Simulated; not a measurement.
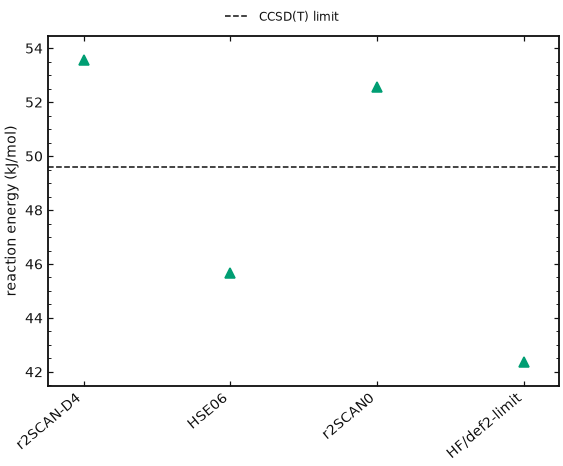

Electronic reaction energy of BN₂H₅O (NB(N)O) + H₂ ([H][H]) → BNH₄O (NBO) + NH₃ (N) (SMILES in brackets) at several levels (functionals in def2-TZVPP unless a basis is named), isolated molecules at PBE0-D4 triple-zeta geometries, minima by their frequencies, no zero-point or thermal terms. The line is frozen-core CCSD(T) at the basis limit (MP2 extrapolated from triple and quadruple zeta, plus CCSD(T) less MP2 in a smaller set). No dispersion term is added to HSE06 and r2SCAN0.

**What range do the values span, the line included?**

From 42.4 kJ/mol (HF/def2-limit) to 53.6 kJ/mol (r2SCAN-D4).

**What do zero-point energy and temperature add?**

Zero-point change 19.6 kJ/mol; at 298.15 K and 1 bar the CCSD(T) limit plus thermal terms gives an enthalpy of reaction of 65.1 and a free energy of 61.1 kJ/mol (harmonic PBE0-D4 modes, ideal gas).
